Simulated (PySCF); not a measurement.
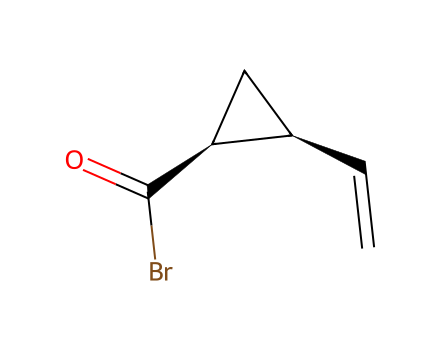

The drawing above gives the connectivity. The computed structure is the end point of a GFN2-xTB optimisation. No frequency run is at hand to confirm it as a minimum.

What does the molecule look like in three dimensions?

It has 15 atoms: 6 carbon, 7 hydrogen, 1 bromine and 1 oxygen (C₆H₇BrO). As SMILES it reads `C=C[C@@H]1C[C@@H]1C(=O)Br`. Independent rings (smallest set): 1 of 3 members. Among its groups: alkene, C–Br bond. The point group is C1. Coordination, clear cases only: 3 C trigonal planar.

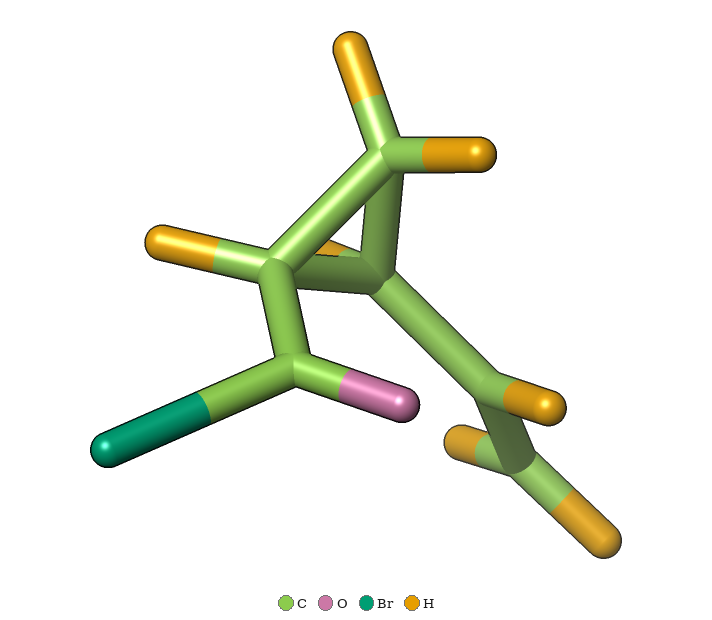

Run time: the TDDFT wB97X-D/def2-SVPD run behind this (15 atoms in its input) took 2.4 min of wall time on one thread (processor not recorded).
